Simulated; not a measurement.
**CH₃FSZn (SMILES F[CH2][Zn][SH]): density, localisation and related maps**

Input

```
crystal:
  periodic: [false, false, false]
  atoms:
    - {symbol: C, position_ang: [-1.093884, -0.300059, 0.739360]}
    - {symbol: F, position_ang: [-0.435174, 0.245838, 1.838108]}
    - {symbol: S, position_ang: [-1.049392, 2.181632, -2.611968]}
    - {symbol: Zn, position_ang: [-1.051597, 0.879164, -0.845119]}
    - {symbol: H, position_ang: [-0.629571, -1.284232, 0.494833]}
    - {symbol: H, position_ang: [-2.152321, -0.509832, 1.022449]}
    - {symbol: H, position_ang: [0.231005, 1.819042, -2.915136]}
basis:
  gaussian:
    orbitals: def2-TZVPD
magnetization:
  spin_polarized: false
  initial_magnetization: 0
hamiltonian:
  xc: pbe0
output: {forces: true, orbitals: {seedname: orbitals}}
```

Run with:

```sh
dft run input.yaml --threads 2 --pin off --max-ram 4350MiB --events-out events.jsonl --progress --plain --runs-dir runs
```

Geometry: PBE-D3(BJ)/def2-SVP.

These are results of isolated molecule in a Gaussian basis; Kohn-Sham density functional theory, functional PBE0, not measurements.

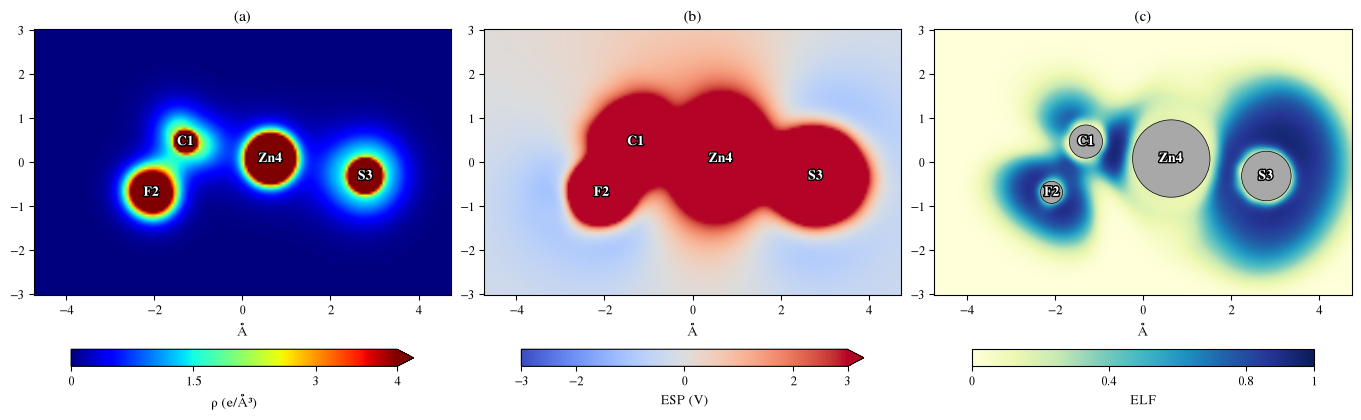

Figure 1. (a) electron density; (b) molecular electrostatic potential; (c) ELF on the plane of atoms F2, C1 and Zn4. Grey discs cover the atomic cores in the ELF map.

> Interpret the plot.

- Atoms in the plane: C, F, S and Zn.
- C–F (1.39 Å): ρ at the midpoint is about 2 e/Å³, with its minimum of 1.6 e/Å³ about 0.5 Å from C; the ELF peaks at about 0.80 between the atoms (a polar covalent bond).
- C–Zn (1.98 Å): ρ at the midpoint is about 0.75 e/Å³; the ELF peaks at about 0.95 in the valence shell of C, 0.7 Å from its nucleus, and is about 0.45 at the midpoint.
- Zn–S (2.20 Å): ρ is about 0.66 e/Å³ halfway; the ELF peaks at about 0.85 in the valence shell of S, 0.9 Å from its nucleus, and is about 0.60 at the midpoint.
- The ELF also peaks beside S3 and F2, away from the bonds: lone-pair regions.
- In this plane, outside the dense part of the molecule, the potential is most negative (−1.1 V) near F2.

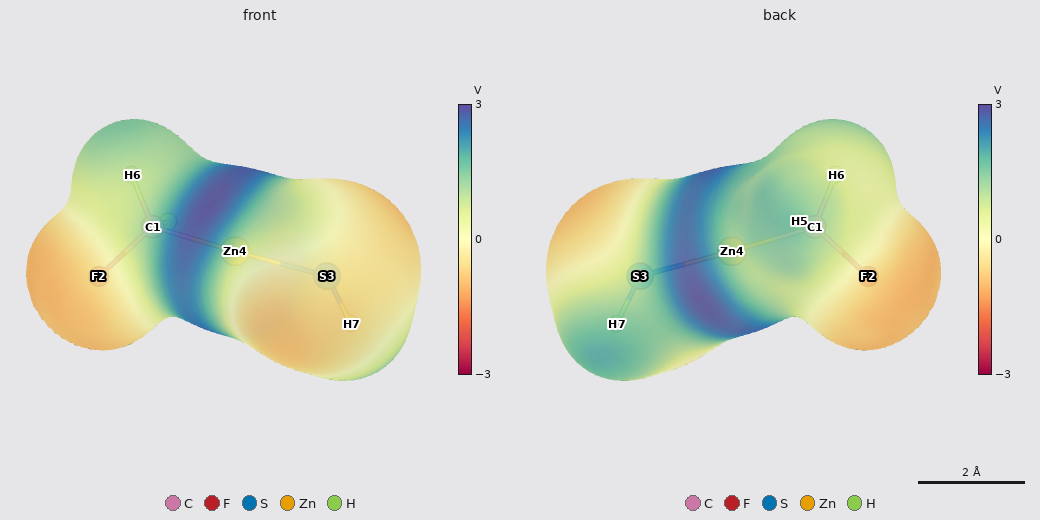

Figure 2. The electrostatic potential painted on the density surface at 0.004 e/bohr³, seen from the front and from behind; red is negative and blue positive.

> Where is the surface potential most negative and most positive?

The most negative region (about −1.0 V, or −23 kcal/mol for a unit charge) lies over F2, the most positive (about +2.9 V, or +67 kcal/mol for a unit charge) over Zn4.

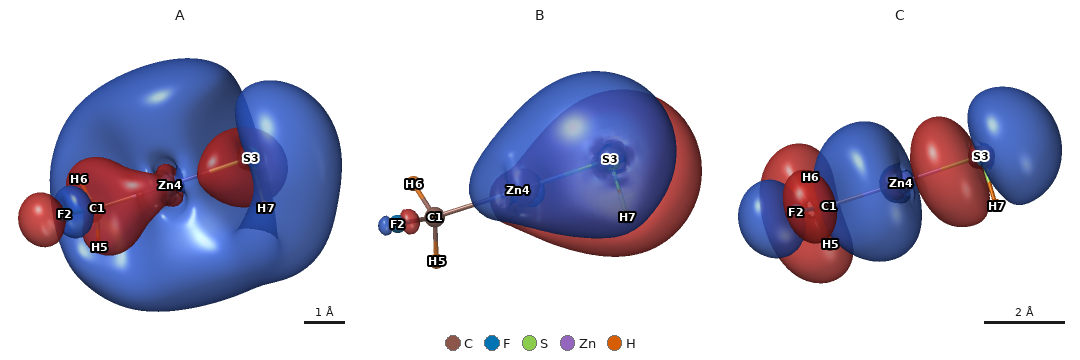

Figure 3. Three frontier orbitals at ±0.04 Å⁻³ᐟ² (blue and red are the two phases), in no order.

> Order the three orbitals by energy and name them.

C is the HOMO−1 (−7.74 eV). It lies mainly on C1 (about 30 %), S3 (about 25 %), F2 (about 15 %) and Zn4 (about 15 %). B is the HOMO (−7.35 eV). It lies mainly on S3 (about 85 %) and Zn4 (about 10 %); largely a lone pair of S3. A is the LUMO (−0.77 eV). It lies mainly on Zn4 (about 55 %), S3 (about 15 %) and C1 (about 10 %).

> What is the HOMO–LUMO gap?

6.58 eV between the orbital energies.

The run behind this (7 atoms in its input) took 20 s on 2 threads of AMD EPYC (Zen 3). The host was shared with other jobs. The program was a development build.
